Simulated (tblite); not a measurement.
## Geometry relaxation, with input and output: C₅H₉ClSi₂ (part 1 of 3)

- system: C₅H₉ClSi₂, SMILES [SiH3]CC1=CC=C(Cl)[SiH2]1
- method: GFN2-xTB geometry optimisation, gas phase (tblite 0.8.0)

It belongs to a series of runs on one base structure; here: H on C replaced by CH2SiH3.

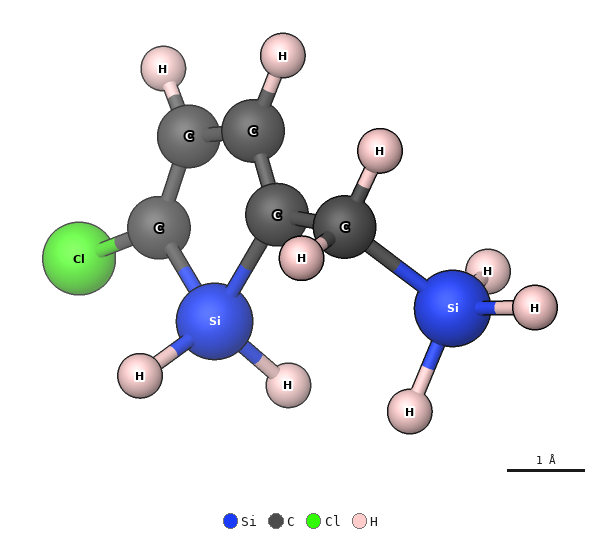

Figure 1. The structure as given in the input (ball-and-stick view, seen at a tilt). Bond lengths as drawn: C–C 1.29 to 1.50 Å, C–Cl 1.76 Å, C–H 1.11 to 1.14 Å, C–Si 1.85 Å and H–Si 1.44 to 1.48 Å.

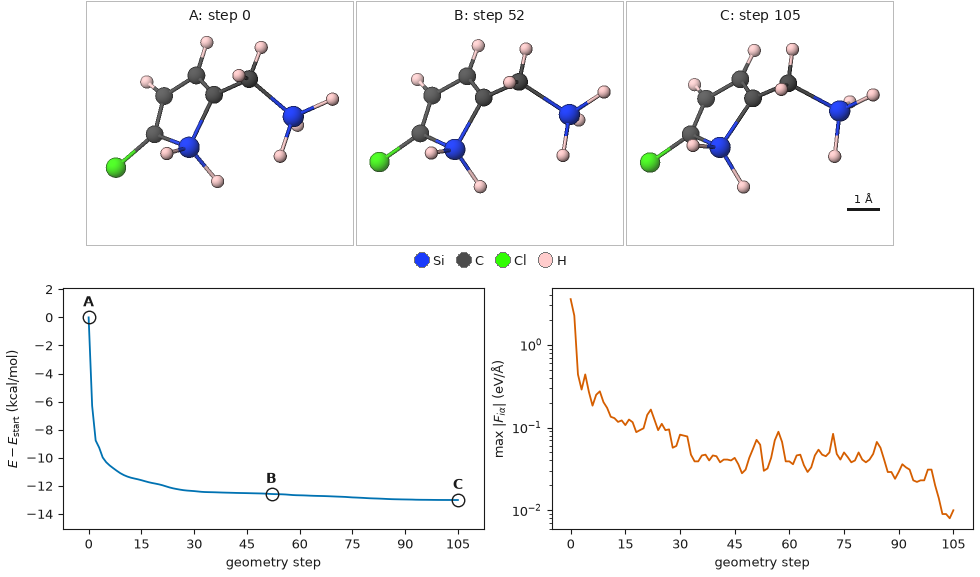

Figure 2. Frames of the relaxation (ball-and-stick view, seen at a tilt) above the curves, on which the letters mark them (steps are counted from 0).

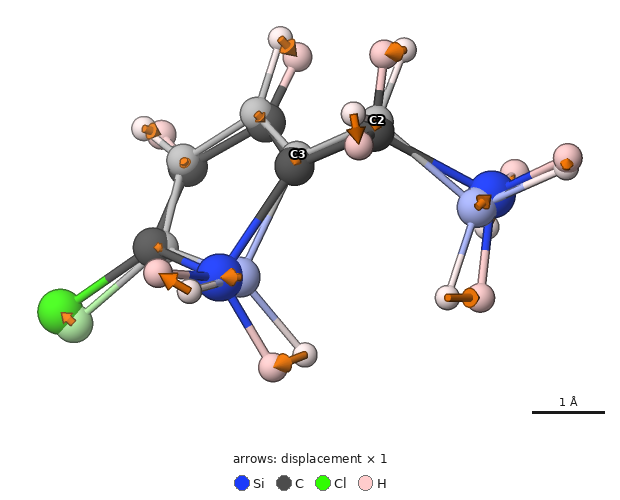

Figure 3. Start (faint) and end (solid) with the displacements as orange arrows, at true length (ball-and-stick view, seen at a tilt). The two geometries are laid on each other by the best rigid fit. The atom that moves furthest after the best rigid fit is H11 (0.85 Å). By element the largest moves are H 0.85 Å, Si 0.34 Å, Cl 0.25 Å, C 0.19 Å. Among the contacts that change: C3–C4 1.288 → 1.346 Å, Si1–C2 1.854 → 1.912 Å, C4–C5 1.398 → 1.450 Å, C4–H14 1.129 → 1.082 Å. Among the angles that change: C6–C5–H15 119.3° → 124.5°, Si1–C2–C3 105.7° → 110.9°, Si1–C2–H13 114.1° → 108.9°. After 105 geometry steps the energy has fallen by 13.0 kcal/mol. Largest force component: 3.6 eV/Å at the start, 0.01 eV/Å at the end. (Atoms are counted from 1 in the order of the input.)

These pictures come from the run below.

## Input file
```
{"job": {"kind": "relax", "xc": "GFN2-xTB", "basis": "xTB"}, "charge": 0, "multiplicity": 1}
Si    -2.402900     0.512000    -0.409500
C     -1.305300     0.317700     1.071600
C      0.037700    -0.073800     0.533100
C      0.690300    -1.158400     0.768500
C      1.934500    -1.330500     0.154700
C      2.338300    -0.374900    -0.643800
Cl     3.840300    -0.311000    -1.550000
Si     1.040400     0.950000    -0.637400
H     -1.937600     1.723300    -1.108400
H     -3.819000     0.615800     0.016800
H     -2.172700    -0.624400    -1.313500
H     -1.757500    -0.529800     1.680000
H     -1.244900     1.230100     1.718000
H      0.258800    -1.931300     1.469900
H      2.576800    -2.227400     0.298300
H      1.481000     2.203900    -0.087400
H      0.434900     1.020600    -1.970800
```

The first line tells a small driver script what to run in tblite; the rest is the geometry in Å.

Launch command:
```bash
OMP_NUM_THREADS=1 python <driver script> task.json out
```

## What the program printed
```
step      E/eV     max force
  0    -632.10882    4.440
  1    -632.38198    2.559
  2    -632.48889    0.488
  3    -632.51102    0.356
  4    -632.54134    0.524
  5    -632.55608    0.345
  6    -632.56618    0.224
  7    -632.57449    0.259
  8    -632.58247    0.284
  9    -632.58984    0.225
 10    -632.59570    0.214
 11    -632.60026    0.156
 12    -632.60376    0.133
 13    -632.60636    0.152
 14    -632.60878    0.160
 15    -632.61154    0.151
 16    -632.61463    0.163
 17    -632.61759    0.159
 18    -632.62005    0.123
 19    -632.62215    0.127
 20    -632.62438    0.129
 21    -632.62719    0.170
 22    -632.63057    0.181
 23    -632.63391    0.133
 24    -632.63663    0.122
 25    -632.63880    0.121
 26    -632.64074    0.130
 27    -632.64241    0.113
 28    -632.64357    0.075
 29    -632.64438    0.066
 30    -632.64522    0.084
 31    -632.64629    0.082
 32    -632.64738    0.079
 33    -632.64807    0.048
 34    -632.64839    0.046
 35    -632.64862    0.045
 36    -632.64892    0.048
 37    -632.64930    0.054
 38    -632.64967    0.041
 39    -632.64997    0.049
 40    -632.65023    0.047
 41    -632.65053    0.049
 42    -632.65083    0.043
 43    -632.65108    0.041
 44    -632.65128    0.044
 45    -632.65150    0.046
 46    -632.65176    0.045
 47    -632.65203    0.039
 48    -632.65226    0.045
 49    -632.65252    0.047
 50    -632.65294    0.068
 51    -632.65356    0.091
 52    -632.65419    0.077
 53    -632.65458    0.037
 54    -632.65481    0.036
 55    -632.65511    0.050
 56    -632.65565    0.088
 57    -632.65650    0.110
 58    -632.65738    0.084
 59    -632.65790    0.045
 60    -632.65816    0.042
 61    -632.65843    0.041
 62    -632.65885    0.055
 63    -632.65935    0.057
 64    -632.65976    0.050
 65    -632.66005    0.034
 66    -632.66030    0.035
 67    -632.66059    0.048
 68    -632.66098    0.054
 69    -632.66142    0.048
 70    -632.66188    0.047
 71    -632.66233    0.052
 72    -632.66273    0.096
 73    -632.66320    0.057
 74    -632.66398    0.048
 75    -632.66470    0.053
 76    -632.66511    0.057
 77    -632.66563    0.061
 78    -632.66615    0.055
 79    -632.66682    0.061
 80    -632.66741    0.053
 81    -632.66780    0.040
 82    -632.66813    0.048
 83    -632.66856    0.066
 84    -632.66905    0.074
 85    -632.66961    0.065
 86    -632.67007    0.042
 87    -632.67038    0.035
 88    -632.67059    0.035
 89    -632.67086    0.030
 90    -632.67104    0.032
 91    -632.67122    0.053
 92    -632.67141    0.047
 93    -632.67179    0.032
 94    -632.67197    0.025
 95    -632.67207    0.022
 96    -632.67215    0.025
 97    -632.67225    0.032
 98    -632.67239    0.034
 99    -632.67251    0.034
100    -632.67258    0.022
101    -632.67262    0.016
102    -632.67265    0.012
103    -632.67268    0.011
104    -632.67270    0.010
105    -632.67271    0.010
```

## Trajectory as extended XYZ (Å, eV, eV/Å), 29 of the 106 frames kept, from step=0 to step=105
```
17
Properties=species:S:1:pos:R:3:forces:R:3 step=0 energy=-632.10882
Si   -2.4029    0.5120   -0.4095   -0.8840   0.4510  -0.9220
C    -1.3053    0.3177    1.0716    0.2520  -0.8230   1.3140
C     0.0377   -0.0738    0.5331   -2.3190   3.0150   0.2780
C     0.6903   -1.1584    0.7685   -0.7750  -3.5720   2.5210
C     1.9345   -1.3305    0.1547    2.4940  -2.7560   0.0430
C     2.3383   -0.3749   -0.6438    1.2310   1.2780  -1.3030
Cl    3.8403   -0.3110   -1.5500   -0.5590  -0.2270   0.4630
Si    1.0404    0.9500   -0.6374   -0.1900   1.0200  -1.1110
H    -1.9376    1.7233   -1.1084   -0.2480  -0.0300   0.0280
H    -3.8190    0.6158    0.0168    0.3040  -0.0310  -0.1440
H    -2.1727   -0.6244   -1.3135   -0.1730   0.0280   0.1000
H    -1.7575   -0.5298    1.6800    0.7340   0.9100  -0.2700
H    -1.2449    1.2301    1.7180   -0.0310  -0.7940  -0.5550
H     0.2588   -1.9313    1.4699    0.6800   0.5460  -0.7680
H     2.5768   -2.2274    0.2983   -0.7130   0.4710   0.1410
H     1.4810    2.2039   -0.0874    0.1470   0.4150   0.1400
H     0.4349    1.0206   -1.9708    0.0510   0.0990   0.0440
17
Properties=species:S:1:pos:R:3:forces:R:3 step=4 energy=-632.54134
Si   -2.4321    0.5295   -0.4372    0.0520  -0.0350   0.0030
C    -1.3186    0.2994    1.0844    0.2150  -0.1230  -0.1680
C     0.0311   -0.0463    0.5667   -0.0810   0.4040  -0.1310
C     0.6837   -1.1888    0.7951    0.1070  -0.4390   0.2650
C     1.9735   -1.3665    0.1451    0.1520  -0.2960   0.1200
C     2.3554   -0.3617   -0.6507   -0.0380   0.0580   0.0210
Cl    3.8284   -0.3247   -1.5340    0.0370  -0.0820   0.0460
Si    1.0335    0.9832   -0.6658    0.0070   0.0590   0.1280
H    -1.9574    1.7324   -1.1120   -0.1650   0.1570  -0.0750
H    -3.8146    0.6160    0.0077   -0.1650   0.0340  -0.0360
H    -2.1897   -0.6230   -1.3080   -0.1610  -0.0040  -0.0130
H    -1.7214   -0.5047    1.6963    0.0850  -0.0730   0.2040
H    -1.2548    1.1973    1.6972   -0.1170   0.0490  -0.0480
H     0.2804   -1.9482    1.4625    0.2310  -0.0070  -0.1790
H     2.5735   -2.2548    0.3152   -0.1760   0.0790   0.0220
H     1.4925    2.2385   -0.0815    0.0150   0.0880  -0.0910
H     0.4296    1.0342   -1.9909    0.0030   0.1310  -0.0670
17
Properties=species:S:1:pos:R:3:forces:R:3 step=8 energy=-632.58247
Si   -2.4390    0.5329   -0.4412   -0.0550  -0.0080   0.0690
C    -1.3038    0.2808    1.0731   -0.1180   0.0760   0.0990
C     0.0524   -0.0398    0.5725    0.0000  -0.2170   0.0460
C     0.7001   -1.1972    0.8071   -0.0100   0.1860  -0.1000
C     1.9830   -1.3828    0.1556   -0.0360   0.2740  -0.0670
C     2.3542   -0.3662   -0.6372    0.0790  -0.0820   0.0220
Cl    3.8303   -0.3447   -1.5189    0.0290  -0.0320   0.0180
Si    1.0384    0.9995   -0.6606    0.1170  -0.0940  -0.0390
H    -2.0005    1.7603   -1.1240   -0.1590  -0.0720   0.0610
H    -3.8364    0.6228   -0.0047    0.0600   0.0230  -0.0330
H    -2.2284   -0.6247   -1.3117   -0.1100   0.0140  -0.0460
H    -1.6862   -0.5061    1.7306    0.0760  -0.0260  -0.1010
H    -1.2807    1.1924    1.6743    0.0080   0.0610  -0.0850
H     0.3169   -1.9757    1.4467   -0.0520  -0.0700   0.0690
H     2.5594   -2.2747    0.3277    0.0710  -0.0890  -0.0070
H     1.5001    2.2695   -0.0980   -0.0080  -0.0210  -0.0970
H     0.4330    1.0657   -2.0013    0.1080   0.0780   0.1940
17
Properties=species:S:1:pos:R:3:forces:R:3 step=11 energy=-632.60026
Si   -2.4457    0.5285   -0.4321   -0.0850  -0.0420  -0.0630
C    -1.3010    0.2793    1.0771   -0.0750   0.0230  -0.1350
C     0.0531   -0.0480    0.5696   -0.0410   0.1260   0.0500
C     0.7061   -1.1956    0.8108   -0.0230  -0.1140   0.0110
C     1.9887   -1.3759    0.1630    0.0550  -0.1140  -0.0120
C     2.3667   -0.3706   -0.6343    0.0780   0.0410   0.0030
Cl    3.8396   -0.3588   -1.5110    0.1220  -0.0270  -0.0450
Si    1.0572    0.9923   -0.6539   -0.0040   0.0020   0.0790
H    -2.0448    1.7650   -1.1217   -0.0770  -0.0890   0.0730
H    -3.8444    0.6301   -0.0134    0.0050  -0.0010   0.0470
H    -2.2641   -0.6232   -1.3209   -0.0660   0.0440   0.0060
H    -1.6634   -0.5146    1.7336   -0.0200   0.0270  -0.0160
H    -1.2922    1.2055    1.6538    0.0780  -0.0040   0.0130
H     0.3312   -1.9906    1.4418   -0.0500   0.0610   0.0270
H     2.5536   -2.2807    0.3285    0.0530   0.0120  -0.0040
H     1.5014    2.2767   -0.1231    0.0480   0.0240   0.0070
H     0.4509    1.0928   -1.9777    0.0020   0.0300  -0.0410
17
Properties=species:S:1:pos:R:3:forces:R:3 step=15 energy=-632.61154
Si   -2.4677    0.5176   -0.4346   -0.0300   0.0020   0.0610
C    -1.3062    0.2811    1.0626    0.0750  -0.0120   0.0510
C     0.0564   -0.0448    0.5743    0.0720  -0.1070  -0.0780
C     0.7066   -1.2009    0.8082    0.0350   0.1000  -0.0500
C     1.9971   -1.3830    0.1633   -0.0230   0.0710  -0.0120
C     2.3883   -0.3726   -0.6261   -0.0170  -0.0170   0.0270
Cl    3.8663   -0.3739   -1.5109   -0.0540  -0.0110   0.0750
Si    1.0703    0.9918   -0.6405    0.0690   0.0330  -0.0860
H    -2.0880    1.7572   -1.1100    0.0040   0.0530  -0.0370
H    -3.8569    0.6337   -0.0051   -0.0880  -0.0330   0.0970
H    -2.3016   -0.6202   -1.3308   -0.0350  -0.0770  -0.0600
H    -1.6556   -0.5105    1.7302   -0.0710   0.0420  -0.0330
H    -1.2865    1.2095    1.6394    0.0020  -0.0270  -0.0330
H     0.3287   -1.9897    1.4447   -0.0410   0.0240  -0.0060
H     2.5631   -2.2862    0.3290    0.0260  -0.0230   0.0050
H     1.5143    2.2872   -0.1356    0.0540   0.0020   0.0530
H     0.4645    1.1156   -1.9680    0.0240  -0.0200   0.0270
17
Properties=species:S:1:pos:R:3:forces:R:3 step=19 energy=-632.62215
Si   -2.4986    0.5048   -0.4282   -0.0010   0.0310  -0.0320
C    -1.2965    0.2799    1.0471   -0.0630   0.0090  -0.0750
C     0.0671   -0.0477    0.5566   -0.0760   0.0670  -0.0460
C     0.7145   -1.1999    0.8010   -0.0150  -0.0220   0.0250
C     2.0068   -1.3868    0.1647    0.0280  -0.0100   0.0470
C     2.4081   -0.3736   -0.6144   -0.0230   0.0160  -0.0300
Cl    3.8865   -0.3919   -1.4940    0.0050   0.0120   0.0410
Si    1.0989    0.9996   -0.6399   -0.0030   0.0000   0.0160
H    -2.1329    1.7555   -1.1038   -0.0220  -0.0400  -0.0100
H    -3.8879    0.6264    0.0313    0.0930  -0.0700   0.0490
H    -2.3515   -0.6292   -1.3498   -0.0510   0.0700   0.0930
H    -1.6662   -0.4978    1.7192    0.0570  -0.0360  -0.0070
H    -1.2755    1.2098    1.6188    0.0130   0.0270  -0.0340
H     0.3167   -1.9762    1.4425    0.0370  -0.0090  -0.0490
H     2.5768   -2.2902    0.3294   -0.0410   0.0190   0.0050
H     1.5437    2.2960   -0.1327    0.0470  -0.0440   0.0560
H     0.4830    1.1332   -1.9577    0.0140  -0.0210  -0.0490
17
Properties=species:S:1:pos:R:3:forces:R:3 step=22 energy=-632.63057
Si   -2.5237    0.5034   -0.4259    0.0230   0.0010   0.0010
C    -1.3002    0.2807    1.0248    0.0800   0.0020   0.0090
C     0.0652   -0.0468    0.5314   -0.0100   0.0410   0.0310
C     0.7187   -1.1928    0.7957   -0.0840  -0.0120  -0.0110
C     2.0171   -1.3829    0.1739   -0.0860  -0.0340   0.0190
C     2.4169   -0.3732   -0.6098    0.0270  -0.0390   0.0370
Cl    3.8996   -0.4036   -1.4675    0.1580   0.0360  -0.0760
Si    1.1231    1.0070   -0.6429   -0.1650   0.0000   0.0750
H    -2.1730    1.7500   -1.1048   -0.0100   0.0470  -0.0590
H    -3.8949    0.6038    0.0740   -0.0090  -0.0280   0.0630
H    -2.4034   -0.6257   -1.3473   -0.0210  -0.0190   0.0130
H    -1.6619   -0.4939    1.7073    0.0740   0.0010  -0.0410
H    -1.2660    1.2142    1.5920   -0.0170   0.0020  -0.0320
H     0.3141   -1.9705    1.4307    0.0250  -0.0040  -0.0230
H     2.5795   -2.2931    0.3326   -0.0410   0.0690   0.0290
H     1.5791    2.2932   -0.1160    0.0260  -0.0710   0.0300
H     0.5028    1.1419   -1.9580    0.0310   0.0090  -0.0650
17
Properties=species:S:1:pos:R:3:forces:R:3 step=26 energy=-632.64074
Si   -2.5560    0.5023   -0.4212   -0.0120  -0.0020  -0.0180
C    -1.2956    0.2852    0.9968   -0.0270   0.0300   0.0140
C     0.0636   -0.0418    0.5066    0.0380  -0.0130   0.0340
C     0.7123   -1.1867    0.7826    0.0290  -0.0450  -0.0360
C     2.0180   -1.3787    0.1816    0.0230   0.0110  -0.0920
C     2.4366   -0.3741   -0.5992    0.0100   0.0530  -0.0310
Cl    3.9406   -0.4125   -1.4404   -0.0630   0.0380   0.0520
Si    1.1356    1.0123   -0.6402    0.0930  -0.0390  -0.0820
H    -2.2337    1.7507   -1.1168   -0.0350  -0.0040  -0.0190
H    -3.9056    0.5695    0.1449    0.0170   0.0240   0.0260
H    -2.4790   -0.6276   -1.3445    0.0150  -0.0300  -0.0080
H    -1.6418   -0.4892    1.6842    0.0040  -0.0040   0.0320
H    -1.2576    1.2238    1.5514   -0.0350   0.0390   0.0500
H     0.3100   -1.9659    1.4138   -0.0490  -0.0210   0.0150
H     2.5763   -2.2876    0.3463   -0.0120  -0.0130   0.0620
H     1.6305    2.2743   -0.0887   -0.0310  -0.0540   0.0130
H     0.5388    1.1581   -1.9672    0.0370   0.0280  -0.0110
17
Properties=species:S:1:pos:R:3:forces:R:3 step=30 energy=-632.64522
Si   -2.5665    0.5014   -0.4218    0.0230  -0.0230   0.0320
C    -1.2940    0.2917    0.9908    0.0240  -0.0020   0.0120
C     0.0676   -0.0394    0.5019   -0.0160   0.0090  -0.0330
C     0.7099   -1.1905    0.7714   -0.0250   0.0370  -0.0100
C     2.0177   -1.3790    0.1724   -0.0200  -0.0340   0.0480
C     2.4438   -0.3712   -0.6003   -0.0200  -0.0820   0.0000
Cl    3.9506   -0.4048   -1.4250    0.0460   0.0310  -0.0050
Si    1.1470    1.0079   -0.6501   -0.0440   0.0080   0.0130
H    -2.2604    1.7499   -1.1269   -0.0370  -0.0310  -0.0020
H    -3.9039    0.5612    0.1763    0.0230   0.0310  -0.0060
H    -2.5005   -0.6335   -1.3425    0.0170  -0.0020   0.0110
H    -1.6329   -0.4861    1.6803   -0.0130   0.0430   0.0080
H    -1.2618    1.2325    1.5463   -0.0080  -0.0250   0.0060
H     0.3018   -1.9667    1.4066    0.0070   0.0160  -0.0460
H     2.5726   -2.2848    0.3618    0.0320  -0.0170  -0.0100
H     1.6431    2.2551   -0.0737   -0.0130   0.0130   0.0090
H     0.5589    1.1683   -1.9775    0.0230   0.0260  -0.0270
17
Properties=species:S:1:pos:R:3:forces:R:3 step=34 energy=-632.64839
Si   -2.5767    0.4936   -0.4158   -0.0020   0.0020   0.0100
C    -1.2904    0.2977    0.9838   -0.0060  -0.0060   0.0080
C     0.0680   -0.0351    0.4878   -0.0060  -0.0220   0.0050
C     0.7058   -1.1885    0.7586    0.0040  -0.0100  -0.0010
C     2.0187   -1.3866    0.1736    0.0100   0.0190  -0.0080
C     2.4486   -0.3833   -0.6024   -0.0090   0.0210  -0.0160
Cl    3.9696   -0.3944   -1.4057    0.0000  -0.0090   0.0180
Si    1.1575    1.0054   -0.6577   -0.0160   0.0070   0.0030
H    -2.3033    1.7397   -1.1348    0.0020  -0.0010  -0.0140
H    -3.8999    0.5604    0.2078   -0.0220   0.0100   0.0030
H    -2.5249   -0.6389   -1.3388    0.0230  -0.0220   0.0180
H    -1.6274   -0.4743    1.6797    0.0030  -0.0090   0.0090
H    -1.2651    1.2380    1.5396    0.0390   0.0090  -0.0220
H     0.2933   -1.9639    1.3893   -0.0280  -0.0100   0.0000
H     2.5773   -2.2884    0.3746   -0.0100  -0.0080  -0.0060
H     1.6549    2.2421   -0.0591   -0.0050   0.0140  -0.0030
H     0.5869    1.1885   -1.9906    0.0220   0.0140  -0.0040
17
Properties=species:S:1:pos:R:3:forces:R:3 step=38 energy=-632.64967
Si   -2.5767    0.4920   -0.4117   -0.0280   0.0000  -0.0220
C    -1.2900    0.2973    0.9869    0.0020   0.0020  -0.0220
C     0.0656   -0.0390    0.4860    0.0010   0.0200  -0.0170
C     0.7041   -1.1916    0.7556   -0.0140  -0.0210   0.0000
C     2.0189   -1.3859    0.1721   -0.0280  -0.0250  -0.0080
C     2.4444   -0.3833   -0.6077    0.0120   0.0040   0.0370
Cl    3.9725   -0.3909   -1.3980   -0.0150  -0.0020   0.0060
Si    1.1521    1.0065   -0.6583    0.0330  -0.0020   0.0040
H    -2.3080    1.7350   -1.1410    0.0080  -0.0230   0.0060
H    -3.9020    0.5670    0.2105    0.0080  -0.0040  -0.0120
H    -2.5150   -0.6469   -1.3294    0.0030   0.0060   0.0400
H    -1.6269   -0.4728    1.6852    0.0050   0.0110   0.0150
H    -1.2548    1.2408    1.5360    0.0130   0.0030   0.0040
H     0.2837   -1.9663    1.3834    0.0200  -0.0080  -0.0110
H     2.5758   -2.2898    0.3745   -0.0070   0.0350  -0.0180
H     1.6505    2.2428   -0.0570   -0.0120  -0.0050  -0.0030
H     0.5988    1.1972   -1.9971    0.0000   0.0090   0.0020
```

Timing: the GFN2-xTB geometry optimisation behind this (17 atoms in its input) took 0.86 s (wall time) on one thread of Arm Neoverse V2, with a peak memory of 0.18 GiB. The host was shared with other jobs, which can slow a run.
